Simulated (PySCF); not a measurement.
```json
{"atom": "C", "x (Å)": "2.6105", "y (Å)": "0.1522", "z (Å)": "0.3679"}
{"atom": "C", "x (Å)": "1.3402", "y (Å)": "-0.2201", "z (Å)": "0.5214"}
{"atom": "C", "x (Å)": "0.2582", "y (Å)": "0.2112", "z (Å)": "-0.4211"}
{"atom": "C", "x (Å)": "-0.9899", "y (Å)": "0.6796", "z (Å)": "0.3375"}
{"atom": "C", "x (Å)": "-2.1079", "y (Å)": "-0.1409", "z (Å)": "-0.5214"}
{"atom": "P", "x (Å)": "-0.6990", "y (Å)": "-1.1422", "z (Å)": "-1.3870"}
{"atom": "H", "x (Å)": "2.8452", "y (Å)": "0.9874", "z (Å)": "-0.2863"}
{"atom": "H", "x (Å)": "3.3826", "y (Å)": "-0.1499", "z (Å)": "1.0783"}
{"atom": "H", "x (Å)": "1.1678", "y (Å)": "-1.0146", "z (Å)": "1.2693"}
{"atom": "H", "x (Å)": "0.7122", "y (Å)": "1.0285", "z (Å)": "-1.0744"}
{"atom": "H", "x (Å)": "-1.1364", "y (Å)": "1.7360", "z (Å)": "0.3834"}
{"atom": "H", "x (Å)": "-0.9548", "y (Å)": "0.1797", "z (Å)": "1.3621"}
{"atom": "H", "x (Å)": "-2.6793", "y (Å)": "0.5182", "z (Å)": "-1.2305"}
{"atom": "H", "x (Å)": "-2.7740", "y (Å)": "-0.8983", "z (Å)": "0.1009"}
{"atom": "H", "x (Å)": "-0.5260", "y (Å)": "-2.0742", "z (Å)": "-0.2463"}
```

Geometry: GFN2-xTB, normal-mode sample at 300 K.

Theory: PBE0/pcSseg-1, SCF density, gas phase, non-relativistic (PySCF).

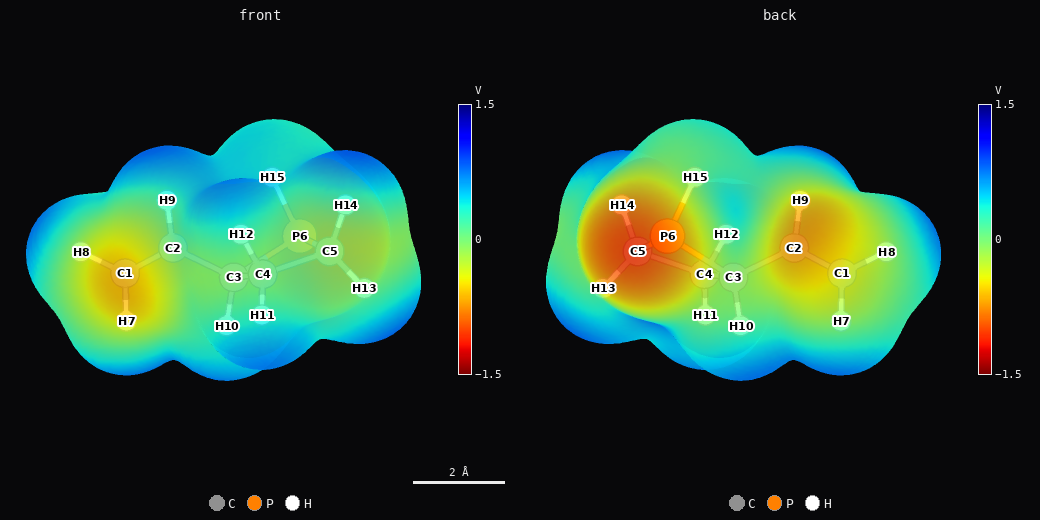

C5H9P. The molecular electrostatic potential painted on the density surface at 0.002 e/bohr³, seen from the front and from behind; the colour scale runs from red (negative) to blue (positive).

Where is the surface potential most negative and most positive?

The most negative region (about −1.0 V) lies over P6, the most positive (about +0.8 V) over H9, H13 and H14.

The PBE0/pcSseg-1 NMR shielding run behind this (15 atoms in its input) needed 18 s on one thread of Intel Xeon 6975P-C, with a peak memory of 0.73 GiB. The host was shared with other jobs, which can slow a run.
